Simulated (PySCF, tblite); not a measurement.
# C₄H₁₅AsOSi₂: geometry, infrared bands and NMR shifts

Wanted: the infrared bands and NMR shifts of C₄H₁₅AsOSi₂ (`CC(C)(C)O[SiH2][AsH][SiH3]`), by calculation.

The runs use tblite 0.8.0 and PySCF 2.14.0, with density-fitted response routines of our own; the level of theory stands in each step. All values are computed, except where a source is named. Atoms are numbered from 0 throughout.

### 1 The molecule as given

23 atoms, charge 0, multiplicity 1; geometry from: force field or distance geometry start.

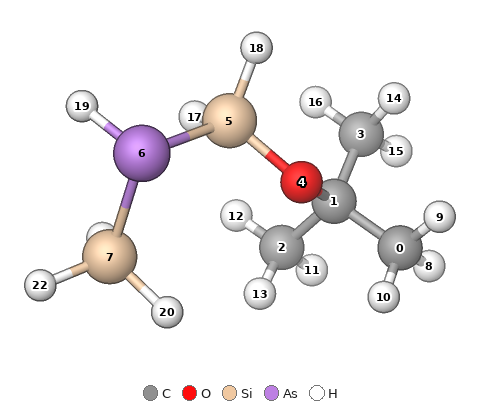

As it starts; carbon grey, oxygen red, silicon light orange, arsenic purple, hydrogen white, atoms numbered; sticks join atoms by distance.

### 2 Geometry optimisation with GFN2-xTB

The job: settings as JSON, then the geometry in Å.

```
{"job": {"kind": "relax", "xc": "GFN2-xTB", "basis": "xTB"}, "charge": 0, "multiplicity": 1}
C     -2.382300     0.870900     0.340600
C     -1.255300     0.033600    -0.262800
C     -0.511300     0.895600    -1.298500
C     -1.888700    -1.209100    -0.926600
O     -0.398700    -0.302500     0.846900
Si     0.896300    -1.409200     0.475700
As     2.789700    -0.772700     1.664500
Si     3.081300     1.129800     0.372600
H     -3.104200     1.191200    -0.443200
H     -2.949700     0.287400     1.111200
H     -1.985400     1.780500     0.833200
H     -1.245200     1.298300    -2.044400
H      0.232900     0.321800    -1.854300
H     -0.009500     1.753300    -0.808600
H     -2.323900    -1.877100    -0.141800
H     -2.699800    -0.915700    -1.606600
H     -1.143400    -1.788100    -1.505200
H      1.245000    -1.478500    -0.947800
H      0.504600    -2.755900     0.908700
H      3.735700    -1.625800     0.761900
H      2.063500     2.132900     0.749700
H      2.917300     0.784600    -1.051700
H      4.426300     1.681700     0.607000
```

On the command line:

```sh
> OMP_NUM_THREADS=1 python probes_run.py task.json out
```

One launch serves the whole session: the jobs run in the order shown.

Standard output:

```text
step      E/eV     max force
  0    -712.03545    2.821
  1    -712.23794    1.859
  2    -712.33737    0.986
  3    -712.36577    0.574
  4    -712.40028    0.355
  5    -712.41047    0.347
  6    -712.43336    0.367
  7    -712.44120    0.315
  8    -712.45112    0.196
  9    -712.46025    0.211
 10    -712.47244    0.294
 11    -712.48350    0.336
 12    -712.49484    0.267
 13    -712.50637    0.227
 14    -712.51650    0.226
 15    -712.52476    0.261
 16    -712.53156    0.224
 17    -712.53690    0.225
 18    -712.54261    0.187
 19    -712.54805    0.189
 20    -712.55233    0.141
 21    -712.55592    0.127
 22    -712.55978    0.156
 23    -712.56440    0.215
 24    -712.56950    0.208
 25    -712.57372    0.138
 26    -712.57663    0.101
 27    -712.57909    0.152
 28    -712.58137    0.150
 29    -712.58332    0.089
 30    -712.58495    0.085
 31    -712.58641    0.140
 32    -712.58790    0.160
 33    -712.58930    0.112
 34    -712.59048    0.080
 35    -712.59161    0.075
 36    -712.59278    0.122
 37    -712.59378    0.103
 38    -712.59447    0.057
 39    -712.59503    0.042
 40    -712.59570    0.095
 41    -712.59661    0.122
 42    -712.59753    0.088
 43    -712.59821    0.050
 44    -712.59873    0.051
 45    -712.59931    0.094
 46    -712.60001    0.102
 47    -712.60069    0.061
 48    -712.60122    0.050
 49    -712.60161    0.043
 50    -712.60199    0.058
 51    -712.60234    0.046
 52    -712.60266    0.050
 53    -712.60297    0.048
 54    -712.60335    0.075
 55    -712.60387    0.083
 56    -712.60452    0.057
 57    -712.60525    0.066
 58    -712.60598    0.060
 59    -712.60663    0.065
 60    -712.60712    0.046
 61    -712.60748    0.046
 62    -712.60786    0.046
 63    -712.60835    0.081
 64    -712.60891    0.086
 65    -712.60932    0.052
 66    -712.60956    0.032
 67    -712.60977    0.035
 68    -712.61004    0.049
 69    -712.61037    0.051
 70    -712.61070    0.052
 71    -712.61096    0.049
 72    -712.61122    0.044
 73    -712.61148    0.047
 74    -712.61173    0.035
 75    -712.61191    0.033
 76    -712.61208    0.031
 77    -712.61230    0.044
 78    -712.61257    0.043
 79    -712.61285    0.032
 80    -712.61306    0.031
 81    -712.61324    0.032
 82    -712.61347    0.038
 83    -712.61382    0.039
 84    -712.61429    0.038
 85    -712.61482    0.042
 86    -712.61537    0.047
 87    -712.61593    0.045
 88    -712.61661    0.060
 89    -712.61743    0.065
 90    -712.61821    0.050
 91    -712.61883    0.045
 92    -712.61933    0.043
 93    -712.61977    0.043
 94    -712.62019    0.058
 95    -712.62064    0.049
 96    -712.62109    0.041
 97    -712.62155    0.041
 98    -712.62189    0.043
 99    -712.62241    0.041
100    -712.62281    0.042
101    -712.62312    0.039
102    -712.62330    0.028
103    -712.62342    0.022
104    -712.62351    0.028
105    -712.62360    0.027
106    -712.62370    0.023
107    -712.62384    0.023
108    -712.62398    0.025
109    -712.62409    0.019
110    -712.62415    0.016
111    -712.62418    0.015
112    -712.62421    0.013
113    -712.62426    0.020
114    -712.62433    0.023
115    -712.62440    0.020
116    -712.62446    0.020
117    -712.62453    0.020
118    -712.62461    0.029
119    -712.62474    0.031
120    -712.62490    0.037
121    -712.62505    0.032
122    -712.62515    0.018
123    -712.62523    0.023
124    -712.62530    0.018
125    -712.62535    0.012
126    -712.62538    0.015
127    -712.62541    0.013
128    -712.62545    0.014
129    -712.62550    0.016
130    -712.62554    0.016
131    -712.62559    0.018
132    -712.62562    0.016
133    -712.62565    0.013
134    -712.62567    0.011
135    -712.62569    0.008
```

Step by step: (not every step is listed)

```tsv
step	energy from step 0 (eV)	largest force (eV/Å)
0	0.0000	2.8207
1	-0.2025	1.8585
2	-0.3019	0.9858
3	-0.3303	0.5742
4	-0.3648	0.3545
5	-0.3750	0.3472
6	-0.3979	0.3670
7	-0.4058	0.3145
8	-0.4157	0.1961
20	-0.5169	0.1409
32	-0.5525	0.1603
44	-0.5633	0.0514
56	-0.5691	0.0566
68	-0.5746	0.0491
80	-0.5776	0.0311
92	-0.5839	0.0435
104	-0.5881	0.0279
116	-0.5890	0.0196
128	-0.5900	0.0140
130	-0.5901	0.0162
131	-0.5901	0.0176
132	-0.5902	0.0157
133	-0.5902	0.0130
134	-0.5902	0.0114
135	-0.5902	0.0085
```

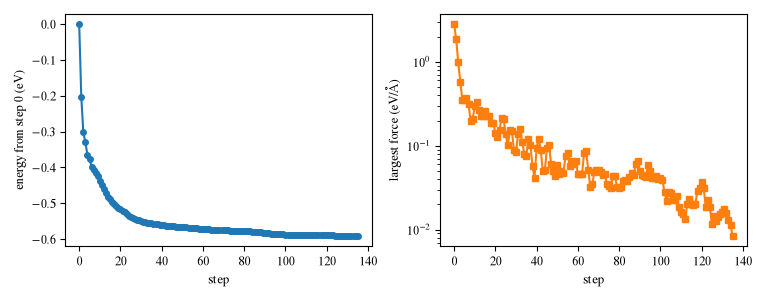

Energy and force, step by step.

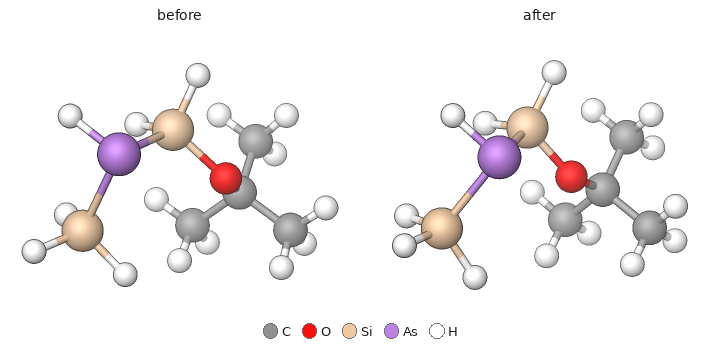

The geometry before (left) and after (right).

Distances of close pairs at the start and the end, largest changes first:

```tsv
bond	before (Å)	after (Å)	change (Å)
O4–Si5	1.743	1.619	-0.125
As6–H19	1.561	1.510	-0.051
C2–H11	1.121	1.087	-0.035
C0–H9	1.121	1.087	-0.033
C1–O4	1.442	1.409	-0.032
C3–H14	1.119	1.087	-0.032
C0–H8	1.113	1.086	-0.026
Si5–As6	2.325	2.301	-0.024
```

The final coordinates are the input of the step that follows.

### 3 Vibrational analysis with GFN2-xTB

The job: settings as JSON, then the geometry in Å.

```
{"job": {"kind": "ir", "xc": "GFN2-xTB", "basis": "xTB"}, "charge": 0, "multiplicity": 1}
C     -2.201560     0.890980     0.483531
C     -1.305096     0.036613    -0.417465
C     -0.903099     0.823354    -1.666229
C     -2.026565    -1.249314    -0.811722
O     -0.145754    -0.248518     0.331026
Si     0.997522    -1.379131     0.144909
As     2.407372    -0.654219     1.812192
Si     3.321883     1.142182     0.663781
H     -3.107941     1.178579    -0.041941
H     -2.469492     0.328857     1.375056
H     -1.667395     1.787345     0.789488
H     -1.784838     1.126650    -2.224243
H     -0.274314     0.208075    -2.304673
H     -0.341802     1.709219    -1.378378
H     -2.255041    -1.832258     0.077008
H     -2.952421    -1.016503    -1.330502
H     -1.396023    -1.846699    -1.465191
H      1.516485    -1.415626    -1.238190
H      0.465941    -2.738909     0.357790
H      3.499108    -1.600496     1.373742
H      2.396110     2.284290     0.683257
H      3.660076     0.900635    -0.748649
H      4.562091     1.591875     1.316231
```

Standard output:

```text
mode    cm-1     km/mol
  1      19.5      0.01
  2      28.2      0.01
  3      69.4      0.31
  4      87.0      0.07
  5      87.7      1.48
  6     113.6      0.22
  7     160.8      0.90
  8     171.3      0.25
  9     225.2      0.08
 10     250.2      0.03
 11     308.4      0.32
 12     329.0      0.32
 13     363.4      3.51
 14     386.3      5.42
 15     406.0      2.04
 16     421.8     40.97
 17     440.3     19.88
 18     462.8     32.86
 19     469.7      5.60
 20     487.6     26.71
 21     611.3     32.49
 22     622.2     34.73
 23     668.9     66.66
 24     717.1     41.50
 25     749.0    528.60
 26     790.5    529.76
 27     804.0    138.55
 28     817.9    162.22
 29     851.6     29.49
 30     862.2    258.27
 31     947.1      1.55
 32     948.2      1.06
 33     957.7      0.00
 34    1029.4      6.39
 35    1030.5      7.02
 36    1055.1    194.88
 37    1210.7    200.92
 38    1241.9     30.73
 39    1248.8     33.94
 40    1392.1     12.57
 41    1393.4     12.88
 42    1413.6     11.06
 43    1471.1      0.07
 44    1485.5      3.16
 45    1488.4      1.65
 46    1489.6      4.59
 47    1490.8      0.09
 48    1507.7      5.95
 49    1849.4    705.67
 50    2088.5    350.83
 51    2140.3    245.19
 52    2168.4    416.50
 53    2177.0    325.87
 54    2189.3    280.46
 55    3031.5      0.23
 56    3036.6     15.97
 57    3037.1     14.44
 58    3039.1      3.59
 59    3039.3      1.24
 60    3041.3     14.61
 61    3042.0     39.58
 62    3043.5     59.63
 63    3047.0    109.11
```

The strongest bands and the atoms that carry them (share of the mass-weighted mode):

```tsv
cm⁻¹	km/mol	atoms
749	528.6	H18 37 %, H17 31 %
790	529.8	H20 32 %, H22 24 %, H21 22 %
862	258.3	H17 44 %, H18 44 %
1849	705.7	H19 99 %
2088	350.8	H17 70 %, H18 25 %
2168	416.5	H21 87 %
2177	325.9	H22 87 %
2189	280.5	H20 94 %
```

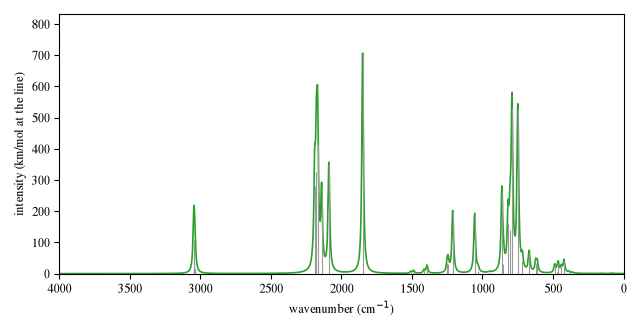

The infrared spectrum from these modes, unscaled. Lines are broadened to a width of 14 cm⁻¹ (Lorentzian).

### 4 Shielding tensors: PBE0/pcSseg-1

Settings changed since step 3:

```diff
@@ -1,2 +1,2 @@
-{"job": {"kind": "ir", "xc": "GFN2-xTB", "basis": "xTB"}, "charge": 0, "multiplicity": 1}
+{"job": {"kind": "nmr", "xc": "PBE0", "basis": "pcSseg-1"}, "charge": 0, "multiplicity": 1}
 C     -2.201560     0.890980     0.483531
```

Method: GIAO PBE0/pcSseg-1 NMR shielding, non-relativistic, gas phase.

Standard output:

```text
coarse grid: 83136 points
cycle   1  E = -3050.3813122891  dE = -1.971e-01  |g| = 9.923e-01  |ddm| = 4.200e+00
cycle   2  E = -3050.2323033294  dE =  1.490e-01  |g| = 1.238e+00  |ddm| = 1.728e+00
cycle   3  E = -3050.4919000432  dE = -2.596e-01  |g| = 2.785e-01  |ddm| = 1.373e+00
cycle   4  E = -3050.5048461482  dE = -1.295e-02  |g| = 5.880e-02  |ddm| = 2.383e-01
cycle   5  E = -3050.5054499807  dE = -6.038e-04  |g| = 1.116e-02  |ddm| = 5.476e-02
cycle   6  E = -3050.5054802054  dE = -3.022e-05  |g| = 2.147e-03  |ddm| = 1.384e-02
cycle   7  E = -3050.5054813959  dE = -1.190e-06  |g| = 7.831e-04  |ddm| = 3.842e-03
final grid: 173552 points
cycle   8  E = -3050.5054865278  dE = -7.299e-08  |g| = 1.000e-03  |ddm| = 3.876e-03
cycle   9  E = -3050.5054863939  dE =  1.339e-07  |g| = 1.285e-03  |ddm| = 2.395e-03
cycle  10  E = -3050.5054867720  dE = -3.781e-07  |g| = 5.168e-05  |ddm| = 1.305e-03
cycle  11  E = -3050.5054867726  dE = -6.457e-10  |g| = 8.564e-06  |ddm| = 7.159e-05
converged SCF energy = -3050.5054867726

GIAO shielding tensors (ppm)
atom      isotropic    diamagn.    paramagn.     s11        s22        s33       span
  0 C      152.534     248.201     -95.667    132.708    139.113    185.782     53.074
  1 C      113.791     236.245    -122.454     91.212     94.367    155.794     64.582
  2 C      156.391     250.002     -93.611    135.919    147.644    185.612     49.693
  3 C      155.906     250.657     -94.750    138.641    145.884    183.194     44.553
  4 O      263.814     403.231    -139.417    211.591    268.120    311.733    100.141
  5 Si     366.057     882.469    -516.412    308.674    353.005    436.492    127.818
  6 As    2077.122    2881.492    -804.370   1921.006   1993.980   2316.379    395.372
  7 Si     428.891     879.794    -450.904    389.450    422.114    475.108     85.657
  8 H       30.772      30.949      -0.176     26.949     28.131     37.237     10.288
  9 H       30.295      31.133      -0.838     27.318     28.209     35.357      8.039
 10 H       30.195      31.474      -1.279     26.761     28.863     34.962      8.201
 11 H       30.690      31.628      -0.938     26.808     28.188     37.075     10.267
 12 H       30.059      32.680      -2.620     26.646     29.194     34.338      7.692
 13 H       30.404      32.590      -2.186     27.065     29.018     35.128      8.062
 14 H       30.226      31.551      -1.325     27.220     28.067     35.391      8.171
 15 H       30.487      30.701      -0.215     26.802     27.942     36.715      9.913
 16 H       30.300      31.944      -1.644     26.730     29.336     34.835      8.105
 17 H       25.904      31.953      -6.049     21.775     25.919     30.016      8.242
 18 H       26.029      30.855      -4.826     21.430     25.674     30.983      9.553
 19 H       30.860      29.667       1.193     23.062     24.380     45.138     22.076
 20 H       27.596      29.704      -2.107     23.475     26.250     33.065      9.590
 21 H       27.485      29.148      -1.663     23.669     25.342     33.445      9.776
 22 H       27.475      28.194      -0.719     23.167     24.762     34.495     11.328
```

Wall time 64 s (1 thread of Arm Neoverse V2, shared host); peak memory 1.2 GiB.

Shifts follow as δ = σ(reference) − σ, with reference shieldings (ppm) from runs at the same level and on the same kind of geometry: 1H TMS 31.72, 13C TMS 186.9, 29Si TMS 349.2, 17O H2O 336.1, 75As AsH3 1989. The references are single molecules in the gas phase, so shifts against H2O, NH3, PH3, H3PO4 or CFCl3 are not on the usual liquid scales and can be off by tens of ppm. Shifts against hydride references such as AlH4− lie on their own scale. Atoms listed in one row are averaged.

```tsv
atoms	environment	σ (ppm)	δ (ppm)
C1	fully substituted sp3 carbon bonded to O	113.8	73.1
C0, C2, C3	methyl carbon	154.9	32.0
H17, H18	hydrogen on a silicon bonded to As, O	25.97	5.75
H20, H21, H22	hydrogen on a silicon bonded to As	27.52	4.20
H8, H9, H10, H11, H12 and 4 more	hydrogen on a methyl carbon	30.38	1.34
H19	hydrogen on an arsenic bonded to 2 Si	30.86	0.86
O4	oxygen bonded to C, Si	263.8	72.3
Si5	silicon bonded to As, O, 2 H	366.1	-16.9
Si7	silicon bonded to As, 3 H	428.9	-79.7
As6	arsenic bonded to 2 Si, H	2077	-88
```

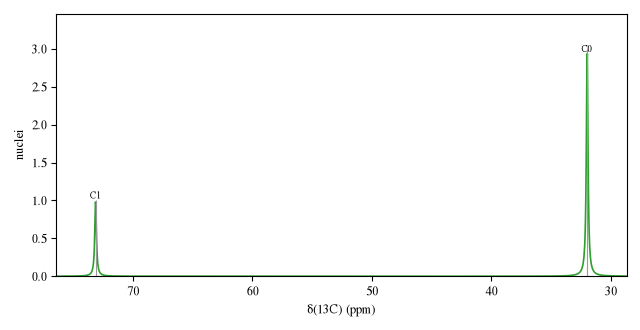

13C lines at the computed shifts, without couplings. Lines are broadened to a width of 0.16 ppm (Lorentzian).

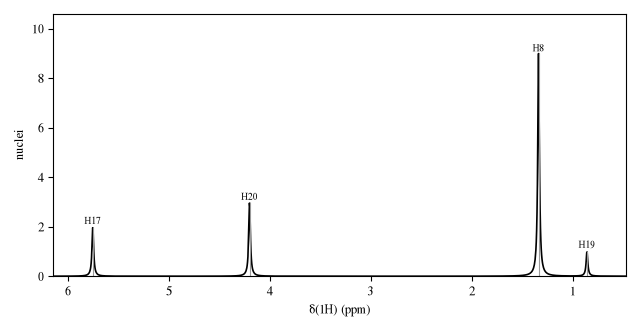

1H lines at the computed shifts, without couplings. Lines are broadened to a width of 0.02 ppm (Lorentzian).

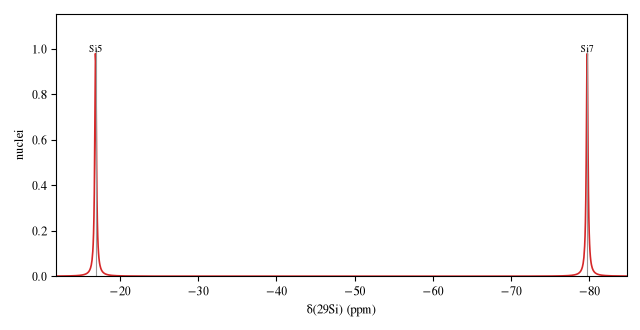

29Si lines at the computed shifts, without couplings. Lines are broadened to a width of 0.25 ppm (Lorentzian).

Charges from the same density, by scheme (e):

```tsv
atoms	Mulliken	IAO	Hirshfeld	ESP fit
C0, C2, C3	-0.18	-0.43	-0.13	-0.60
C1	-0.19	0.25	0.10	0.83
O4	-0.63	-0.66	-0.21	-0.47
Si5	0.77	0.80	0.31	0.51
As6	-0.54	-0.14	0.00	-0.27
Si7	0.41	0.38	0.23	0.38
```

Hirshfeld charges:

C0 -0.13; C1 0.10; C2 -0.13; C3 -0.12; O4 -0.21; Si5 0.31; As6 0.00; Si7 0.23; H8 0.04; H9 0.04; H10 0.04; H11 0.04; H12 0.04; H13 0.04; H14 0.04; H15 0.05; H16 0.04; H17 -0.09; H18 -0.09; H19 -0.03; H20 -0.08; H21 -0.08; H22 -0.08

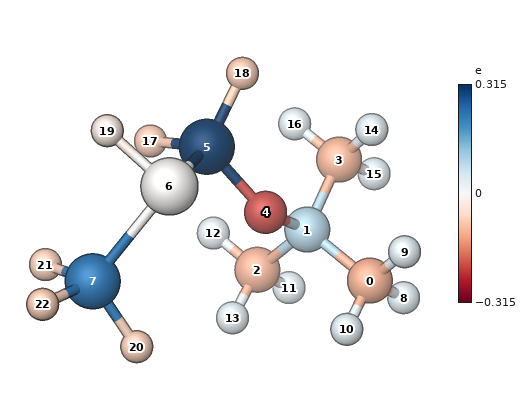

Hirshfeld charges, as colours on the atoms.

Mayer bond orders: C0–C1 1.01, C1–C2 1.02, C1–C3 1.03, C1–O4 0.81, O4–Si5 0.94, Si5–As6 0.93, As6–Si7 0.93.

### 5 Results

```
                                                               quantity                       value
                              strongest single infrared mode (GFN2-xTB)       1849 cm⁻¹, 706 km/mol
                                           zero-point energy (GFN2-xTB)              108.0 kcal/mol
13C shifts against TMS (PBE0/pcSseg-1, means over atoms taken as alike)              73.1, 32.0 ppm
 1H shifts against TMS (PBE0/pcSseg-1, means over atoms taken as alike)  5.75, 4.20, 1.34, 0.86 ppm
                                 17O shifts against H2O (PBE0/pcSseg-1)                    72.3 ppm
                                29Si shifts against TMS (PBE0/pcSseg-1)            -16.9, -79.7 ppm
                               75As shifts against AsH3 (PBE0/pcSseg-1)                     -88 ppm
```

In words: The optimisation took 135 steps and gained 0.590 eV; among the close pairs (by a distance rule), O4–Si5 changed most, from 1.743 to 1.619 Å. All 63 modes are real, so the xTB geometry is a minimum. The strongest single mode, at 1849 cm⁻¹, moves mainly H19. Unscaled tight-binding wavenumbers are off by several per cent, some by more. Its intensities can rank the bands wrongly. At PBE0/pcSseg-1: The widest tensor belongs to As6: span 395 ppm, with a paramagnetic part of -804 ppm. Spin-orbit coupling is left out, which matters for shieldings and couplings at and beside the heavy atoms.
